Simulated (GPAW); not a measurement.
## 1T-MgBr2 monolayer: simulated STM images

Aim: Tersoff-Hamann images of 1T-MgBr2 monolayer at several biases.

Program: GPAW 26.7.0. Level of theory: GPAW, PAW setups; layer in a repeated cell with vacuum, relaxation of atoms and in-plane cell, in the first sound run; inputs show where later runs differ. Results are calculated unless marked as measured.

### 1. The structure

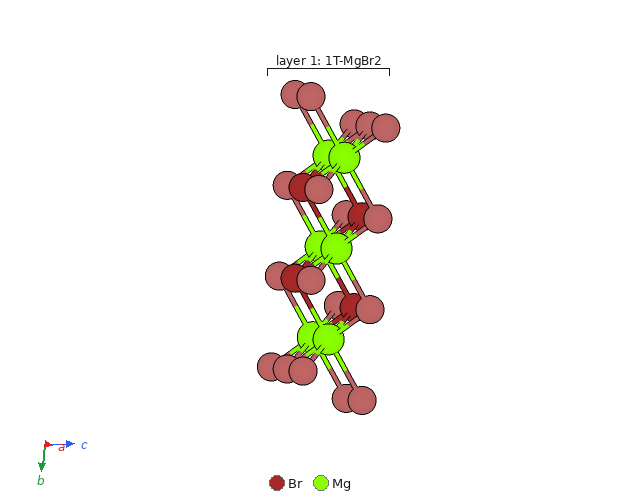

The cell as given, from the side, with the c axis across the page (bromine red, magnesium green). 1×2×1 cells are drawn. Some periodic images of atoms are drawn too.

The cell holds 3 atoms: 2 Br and 1 Mg. Cell: a = 3.880 Å, b = 3.880 Å, c = 16.476 Å, α = 90.0°, β = 90.0°, γ = 120.0°. Vacuum lies along c.

### 2. Relaxing the atoms

The atoms are relaxed first, since the surface dipole, and with it the work function, follows the positions of the outer layers.

Input file run.py:

```python
import json
import numpy as np
from ase import Atoms
from ase.filters import FrechetCellFilter
from ase.optimize import BFGS
from gpaw import GPAW, PW

slab = Atoms(
    ['Br', 'Mg', 'Br'],
    positions=[
        [1.94000, 1.12006, 7.00000],
        [0.00000, 0.00000, 8.23811],
        [-0.00000, 2.24012, 9.47621]],
    cell=[[3.88, 0.0, 0.0], [-1.94, 3.36018, 0.0], [0.0, 0.0, 16.4762]],
    pbc=[True, True, True])

slab.calc = GPAW(mode=PW(600), xc='PBE', kpts={'size': (9, 9, 1), 'gamma': True},
                 occupations={'name': 'fermi-dirac', 'width': 0.05}, nbands='200%',
                 convergence={'density': 1e-05}, maxiter=200,
                 symmetry={'tolerance': 1e-3}, txt='slab.txt')
result = {}
# The in-plane cell is free; stress needs a cell that repeats along all three vectors
path = []
opt = BFGS(FrechetCellFilter(slab, mask=[1, 1, 0, 0, 0, 1]), maxstep=0.2)
opt.attach(lambda: path.append((slab.get_potential_energy(), slab.positions.tolist(), slab.get_forces().tolist())))
result['relaxed'] = bool(opt.run(fmax=0.02, steps=45))
result['path'] = path
result['cell'] = slab.cell.tolist()
print('in-plane lattice', slab.cell.cellpar().round(4)[[0, 1, 5]])
energy = slab.get_potential_energy()
fermi = slab.calc.get_fermi_level()
v = slab.calc.get_electrostatic_potential().mean((0, 1)) - fermi
n = slab.calc.get_pseudo_density().mean((0, 1))
L = slab.cell[2, 2]
z = np.arange(len(v)) * L / len(v)
low, high = slab.positions[:, 2].min(), slab.positions[:, 2].max()
below, above = np.interp([low - 4.8, high + 4.8], z, v)
slopes = [np.interp(x, z, np.gradient(v, z)) for x in (low - 4.8, high + 4.8)]
eps = np.array([[slab.calc.get_eigenvalues(k, s) for k in range(len(slab.calc.get_ibz_k_points()))]
                for s in range(slab.calc.get_number_of_spins())]) - fermi
top, bottom = eps[eps < 0].max(), eps[eps > 0].min()
dipole = slab.get_dipole_moment()[2]
print(f'energy {energy:.4f} eV, Fermi level {fermi:.4f} eV, dipole {dipole:.5f} e A')
print(f'potential 4.8 A off the faces, from the Fermi level: lower {below:.4f} eV, upper {above:.4f} eV')
print(f'slope of the potential there: lower {slopes[0]:.5f}, upper {slopes[1]:.5f} eV/A')
print(f'nearest levels on the mesh: {top:.4f} and {bottom:.4f} eV')
print('magnetic moment', round(slab.get_magnetic_moment(), 3))
result.update(energy=energy, fermi=fermi, dipole=dipole, below=below, above=above, slopes=slopes, edges=[top, bottom],
              z=z.tolist(), v=v.tolist(), n=n.tolist(), positions=slab.positions.tolist(),
              forces=slab.get_forces(apply_constraint=False).tolist(), moments=slab.get_magnetic_moments().tolist())
json.dump(result, open('result.json', 'w'))
```

Started as:

```bash
> OMP_NUM_THREADS=1 OPENBLAS_NUM_THREADS=1 python run.py
```

The log of the run:

```text
Step          Energy          fmax
BFGS:    0       -8.915502        1.882427
BFGS:    1       -9.039526        1.576785
BFGS:    2       -9.332455        0.433813
BFGS:    3       -9.349674        0.240445
BFGS:    4       -9.354517        0.291036
BFGS:    5       -9.361466        0.316121
BFGS:    6       -9.373364        0.286392
BFGS:    7       -9.384392        0.171692
BFGS:    8       -9.389785        0.071714
BFGS:    9       -9.390678        0.009255
in-plane lattice [  3.8781   3.8781 120.    ]
energy -9.3907 eV, Fermi level -2.2367 eV, dipole 0.00008 e A
potential 4.8 A off the faces, from the Fermi level: lower 5.3712 eV, upper 5.3709 eV
slope of the potential there: lower 0.00007, upper 0.00011 eV/A
nearest levels on the mesh: -2.0454 and 2.7312 eV
magnetic moment 0.0
```

It took 2.5 min on 1 thread of AMD EPYC 9B45 (Zen 5), shared host; peak memory 0.33 GiB.

Numbers from this step:

* dipole along the normal: 8.35e-5 e·Å
* levels nearest the Fermi level on the mesh: -2.045, 2.731 eV from the Fermi level

Table of electrostatic potential energy of an electron (without an applied field's), less the Fermi level, planar mean by z:

```
z (Å)  electrostatic potential energy of an electron (without an applied field's), less the Fermi level, planar mean (eV)
    0                                                                                                                5.37
    1                                                                                                                5.37
    2                                                                                                                5.37
    3                                                                                                                5.37
    4                                                                                                                5.36
    5                                                                                                                5.20
    6                                                                                                                1.15
    7                                                                                                               -8.98
    8                                                                                                               -4.77
    9                                                                                                               -2.61
   10                                                                                                               -8.28
   11                                                                                                                4.56
   12                                                                                                                5.34
   13                                                                                                                5.37
   14                                                                                                                5.37
   15                                                                                                                5.37
   16                                                                                                                5.37
```

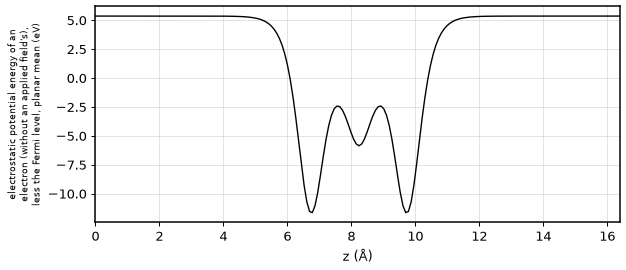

Electrostatic potential energy of an electron (without an applied field's), less the Fermi level, planar mean against z.

The pseudo valence density, planar mean oscillates, so the rows of the table below give means over windows of 1 Å about each position, cut where the curve ends. Its maxima inside the range that stand out by 2 % of the span (Å: e/Å³): 7.0: 0.339, 8.2: 1.09, 9.4: 0.339. Its minima: 7.6: 0.238, 8.9: 0.238.

Table of pseudo valence density, planar mean by z; means over each step:

```
z (Å)  pseudo valence density, planar mean (e/Å³)
    3                                      2.6e-5
    4                                      6.3e-4
    5                                      0.0153
    6                                       0.194
    7                                       0.309
    8                                       0.630
    9                                       0.335
   10                                       0.290
   11                                      0.0656
   12                                     0.00281
   13                                      1.2e-4
   14                                      5.0e-6
```

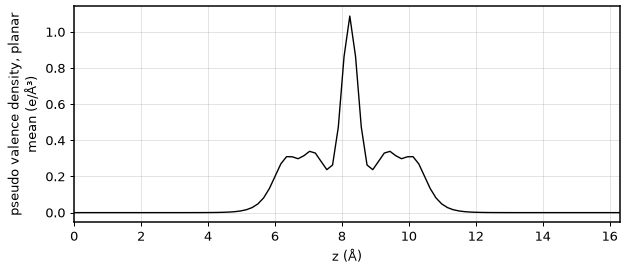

Pseudo valence density, planar mean, plotted against z.

The relaxation lowered the energy of the cell by 0.475 eV (energies extrapolated to zero smearing; the optimiser's log prints free energies). The largest force left on a free atom is 0.0093 eV/Å.

### 3. The slab's potential

With the geometry fixed, the planar mean of the potential gives the vacuum level on each side.

This step: GPAW, PAW setups; slab in vacuum (GPAW 26.7.0).

The cell differs from the one that the last finished run ended in (c 16.476 → 17.020 Å).

Input file run.py:

```python
import json
import numpy as np
from ase import Atoms
from ase.dft.stm import STM
from gpaw import GPAW, PW

slab = Atoms(
    ['Br', 'Mg', 'Br'],
    positions=[
        [1.93905, 1.11951, 7.00000],
        [0.00000, 0.00000, 8.50980],
        [-0.00000, 2.23902, 10.01960]],
    cell=[[3.8781, 0.0, 0.0], [-1.93905, 3.35854, 0.0], [0.0, 0.0, 17.0196]],
    pbc=[True, True, False])

slab.calc = GPAW(mode=PW(400), xc='PBE', kpts={'size': (9, 9, 1), 'gamma': True},
                 occupations={'name': 'fermi-dirac', 'width': 0.05}, nbands='200%',
                 convergence={'density': 1e-05}, maxiter=200,
                 poissonsolver={'dipolelayer': 'xy'},
                 symmetry={'tolerance': 1e-3}, txt='slab.txt')
result = {}
energy = slab.get_potential_energy()
fermi = slab.calc.get_fermi_level()
v = slab.calc.get_electrostatic_potential().mean((0, 1)) - fermi
n = slab.calc.get_pseudo_density().mean((0, 1))
L = slab.cell[2, 2]
z = np.arange(len(v)) * L / len(v)
low, high = slab.positions[:, 2].min(), slab.positions[:, 2].max()
below, above = np.interp([low - 4.8, high + 4.8], z, v)
slopes = [np.interp(x, z, np.gradient(v, z)) for x in (low - 4.8, high + 4.8)]
eps = np.array([[slab.calc.get_eigenvalues(k, s) for k in range(len(slab.calc.get_ibz_k_points()))]
                for s in range(slab.calc.get_number_of_spins())]) - fermi
top, bottom = eps[eps < 0].max(), eps[eps > 0].min()
dipole = slab.get_dipole_moment()[2]
print(f'energy {energy:.4f} eV, Fermi level {fermi:.4f} eV, dipole {dipole:.5f} e A')
print(f'potential 4.8 A off the faces, from the Fermi level: lower {below:.4f} eV, upper {above:.4f} eV')
print(f'slope of the potential there: lower {slopes[0]:.5f}, upper {slopes[1]:.5f} eV/A')
print(f'nearest levels on the mesh: {top:.4f} and {bottom:.4f} eV')
print('magnetic moment', round(slab.get_magnetic_moment(), 3))
result.update(energy=energy, fermi=fermi, dipole=dipole, below=below, above=above, slopes=slopes, edges=[top, bottom],
              z=z.tolist(), v=v.tolist(), n=n.tolist(), positions=slab.positions.tolist(),
              forces=slab.get_forces(apply_constraint=False).tolist(), moments=slab.get_magnetic_moments().tolist())

# Images need the states of the whole zone, up to time reversal
slab.calc = slab.calc.fixed_density(symmetry={'point_group': False}, txt='states.txt', nbands='320%',
                                    convergence={'bands': 'CBM+2.3'})
stm = STM(slab)
result['stm'] = []
for bias in [-1.5, 2.0]:
    height = high + 3.0
    current = stm.get_averaged_current(bias, height)
    x, y, h = stm.scan(bias, current)
    i, f = divmod(height / L * stm.ldos.shape[2], 1)
    I = abs((1 - f) * stm.ldos[:, :, int(i)] + f * stm.ldos[:, :, int(i) + 1])
    print(f'bias {bias} V: mean current at 3.0 A {current:.4e}, corrugation {np.ptp(h):.4f} A')
    result['stm'].append(dict(bias=bias, current=current, h=(h - high).tolist(), I=I.tolist()))
json.dump(result, open('result.json', 'w'))
```

The log of the run:

```text
energy -9.3315 eV, Fermi level -1.9116 eV, dipole -0.00003 e A
potential 4.8 A off the faces, from the Fermi level: lower 4.9460 eV, upper 4.9460 eV
slope of the potential there: lower -0.00001, upper 0.00001 eV/A
nearest levels on the mesh: -2.4704 and 2.3057 eV
magnetic moment 0.0
bias -1.5 V: mean current at 3.0 A 0.0000e+00, corrugation 0.0000 A
bias 2.0 V: mean current at 3.0 A 0.0000e+00, corrugation 0.0000 A
```

It took 39 s on 1 thread; peak memory 0.36 GiB.

Numbers from this step:

| Property | Result |
| --- | --- |
| dipole along the normal | -2.54e-5 e·Å |
| levels nearest the Fermi level on the mesh | -2.470, 2.306 eV from the Fermi level |
| upper work function | 4.946 eV |
| lower work function | 4.946 eV |
| upper ionisation energy | 7.416 eV |

Table of electrostatic potential energy of an electron (without an applied field's), less the Fermi level, planar mean by z:

```
z (Å)  electrostatic potential energy of an electron (without an applied field's), less the Fermi level, planar mean (eV)
    0                                                                                                                4.95
    1                                                                                                                4.95
    2                                                                                                                4.95
    3                                                                                                                4.95
    4                                                                                                                4.94
    5                                                                                                                4.87
    6                                                                                                                3.12
    7                                                                                                               -12.0
    8                                                                                                               -3.25
    9                                                                                                               -3.36
   10                                                                                                               -12.1
   11                                                                                                                3.00
   12                                                                                                                4.87
   13                                                                                                                4.94
   14                                                                                                                4.95
   15                                                                                                                4.95
   16                                                                                                                4.95
```

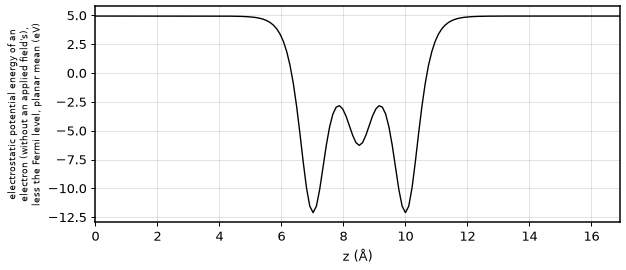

Electrostatic potential energy of an electron (without an applied field's), less the Fermi level, planar mean against z.

The pseudo valence density, planar mean oscillates, so the rows of the table below give means over windows of 1 Å about each position, cut where the curve ends. Its maxima inside the range that stand out by 2 % of the span (Å: e/Å³): 7.4: 0.335, 8.5: 1.09, 9.6: 0.335. Its minima: 7.9: 0.234, 9.1: 0.234.

The pseudo valence density, planar mean by z; means over each step:

```
z (Å)  pseudo valence density, planar mean (e/Å³)
    3                                      1.1e-5
    4                                      2.7e-4
    5                                     0.00658
    6                                       0.123
    7                                       0.311
    8                                       0.472
    9                                       0.484
   10                                       0.311
   11                                       0.128
   12                                     0.00690
   13                                      2.9e-4
   14                                      1.2e-5
```

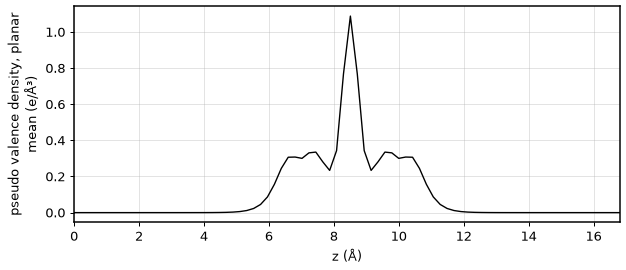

Pseudo valence density, planar mean against z.

The layer is gapped, so the Fermi level lies somewhere inside the gap, set by smearing and numerics, and these work functions are no property of the material; the band edges below the vacuum level are. The potential is flat to 1.4e-5 eV/Å where it is read, so the vacuum is wide enough. At -1.5 and 2 V the search found no usable constant-current contour near the set height, since the window lies inside the gap and carries no current, so the printed corrugation is no image; it is left out.

### 4. A changed run

One more run, with changed settings.

run.py: that of step 3 with these lines changed.

```diff
@@ -3,3 +3,2 @@
 from ase import Atoms
-from ase.dft.stm import STM
 from gpaw import GPAW, PW
@@ -17,3 +16,3 @@
                  occupations={'name': 'fermi-dirac', 'width': 0.05}, nbands='200%',
-                 convergence={'density': 1e-05}, maxiter=200,
+                 convergence={'density': 1e-05}, maxiter=3,
                  poissonsolver={'dipolelayer': 'xy'},
@@ -42,16 +41,2 @@
               forces=slab.get_forces(apply_constraint=False).tolist(), moments=slab.get_magnetic_moments().tolist())
-
-# Images need the states of the whole zone, up to time reversal
-slab.calc = slab.calc.fixed_density(symmetry={'point_group': False}, txt='states.txt', nbands='320%',
-                                    convergence={'bands': 'CBM+2.3'})
-stm = STM(slab)
-result['stm'] = []
-for bias in [-1.5, 2.0]:
-    height = high + 3.0
-    current = stm.get_averaged_current(bias, height)
-    x, y, h = stm.scan(bias, current)
-    i, f = divmod(height / L * stm.ldos.shape[2], 1)
-    I = abs((1 - f) * stm.ldos[:, :, int(i)] + f * stm.ldos[:, :, int(i) + 1])
-    print(f'bias {bias} V: mean current at 3.0 A {current:.4e}, corrugation {np.ptp(h):.4f} A')
-    result['stm'].append(dict(bias=bias, current=current, h=(h - high).tolist(), I=I.tolist()))
 json.dump(result, open('result.json', 'w'))
```

The log of the run:

```text
gpaw.KohnShamConvergenceError
```

It took 3.9 s on 1 thread; peak memory 0.19 GiB.

The run stopped without converging, so none of its numbers is a property of the system.

The fault put into the input: too few SCF iterations (maxiter = 3).

### 5. Results

```json
{"work function, both faces (Fermi level placed in the gap by the smearing)": "4.95 eV", "ionisation energy from the upper face (highest filled level on the mesh)": "7.42 eV", "electron affinity from the upper face (lowest empty Kohn-Sham level on the mesh)": "2.64 eV", "dipole along the normal": "-2.5e-5 e Å, near the numerical noise"}
```

What this shows: With plane waves and PBE the ionisation energy from the upper face is 7.42 eV and the Kohn-Sham electron affinity 2.64 eV. The levels nearest the Fermi level on the mesh lie 4.78 eV apart, so the slab is gapped there: the smearing puts the Fermi level inside the gap, and from either face the ionisation energy is the work function plus 2.5 eV. Both are Kohn-Sham levels on the mesh, and semilocal gaps are too small, so the affinity tends to come out too large and the ionisation energy too small. The layer's cell and atoms come from the relaxation; spin-orbit coupling and temperature are left out.

[Logs are printed without paths, hosts, clocks, repeated set-up lines and the standing remarks that a program may print on its own settings, such as how far it seeks lower states.]

[Hosts, paths, dates, database ids (printed as entryN), source tags and the programs' standing remarks are cut or masked in the printed files.]
